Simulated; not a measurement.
## Electronic structure of Cl2Ga2H6N2 (SMILES [Cl][GaH-]1[NH2+][GaH-]([Cl])[NH2+]1) in real space

Input

```
crystal:
  periodic: [false, false, false]
  atoms:
    - {symbol: Cl, position_ang: [-1.771521, -1.760304, 1.642862]}
    - {symbol: Cl, position_ang: [-1.394444, 2.628418, -0.287586]}
    - {symbol: Ga, position_ang: [0.048596, -1.375315, 0.515565]}
    - {symbol: Ga, position_ang: [0.277286, 1.285980, -0.655031]}
    - {symbol: "N", position_ang: [0.692734, 0.426498, 1.104935]}
    - {symbol: "N", position_ang: [-0.529472, -0.471230, -1.174795]}
    - {symbol: H, position_ang: [1.150594, -2.463463, 0.353224]}
    - {symbol: H, position_ang: [0.107550, 0.805508, 1.852265]}
    - {symbol: H, position_ang: [1.658984, 0.484525, 1.425622]}
    - {symbol: H, position_ang: [1.511247, 1.733451, -1.492840]}
    - {symbol: H, position_ang: [-1.547904, -0.410458, -1.235567]}
    - {symbol: H, position_ang: [-0.203650, -0.883609, -2.048654]}
basis:
  gaussian:
    orbitals: def2-SVPD
hamiltonian:
  xc: pbe0
output: {forces: true, orbitals: {seedname: orbitals}}
```

Launched as:

```sh
dft run input.yaml --threads 2 --pin off --max-ram 6090MiB --events-out events.jsonl --progress --plain --runs-dir runs
```

Geometry: PBE0-D4/def2-SVP.

The calculation used isolated molecule in a Gaussian basis; Kohn-Sham density functional theory, functional PBE0.

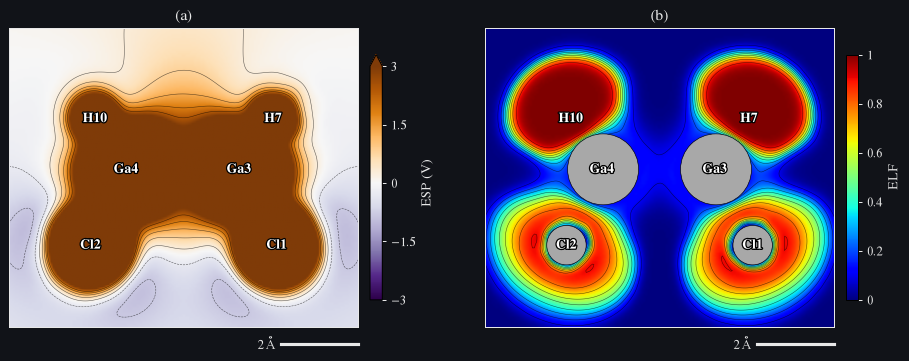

Figure 1. (a) molecular electrostatic potential; (b) electron localisation function on the plane of atoms Cl1, Ga3 and H7. Grey discs cover the atomic cores in the ELF map.

> What does the map show?

The plane passes through Cl, Ga and H nuclei. Ga–Cl (2.18 Å): the ELF peaks at about 0.85 in the valence shell of Cl, 0.8 Å from its nucleus, and is about 0.55 at the midpoint. Ga–H (1.56 Å): the ELF climbs to about 1 towards the hydrogen. The ELF also peaks beside Cl2 and Cl1, away from the bonds: lone-pair regions. In this plane, outside the dense part of the molecule, the potential is most negative (−1.0 V) near Cl1 and Cl2.

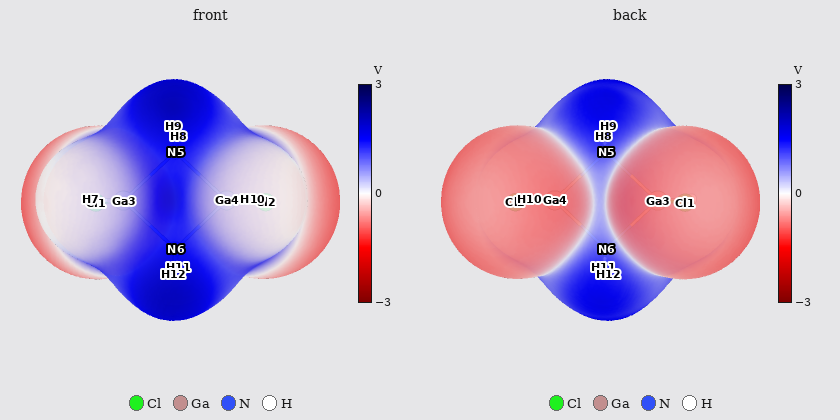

Figure 2. The molecular electrostatic potential painted on the density surface at 0.001 e/bohr³, seen from the front and from behind; the colour scale runs from red (negative) to blue (positive).

> Describe the electrostatic potential map.

The most negative region (about −0.9 V) lies over Cl1 and Cl2, the most positive (about +2.0 V) over H9 and H12.

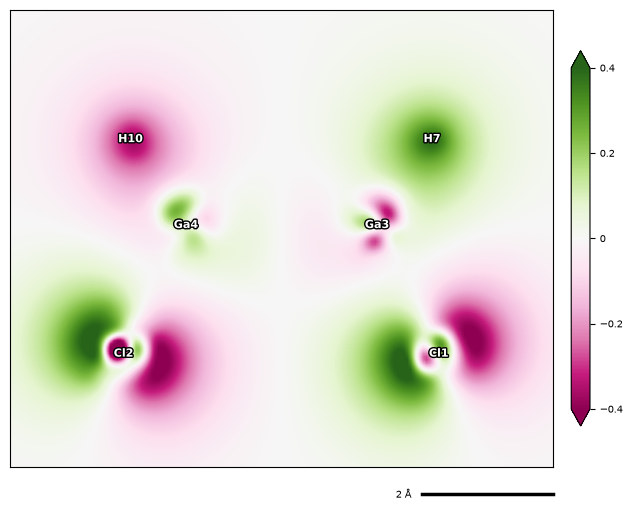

Figure 3. The HOMO on the plane of atoms Cl1, Ga3 and H7 (values in Å⁻³ᐟ²; the overall sign is arbitrary).

> Where does this orbital lie, and at what energy?

Its weight (Hirshfeld) is mainly on Cl1 (about 30 %), Cl2 (about 30 %), H7 (about 10 %), H10 (about 10 %), N5 (about 5 %) and N6 (about 5 %). Its energy is −8.27 eV.

Cost: the run behind this (12 atoms in its input) needed 19 s of wall time on 2 threads of Arm Neoverse V1. The host was shared, and the program was a development build.
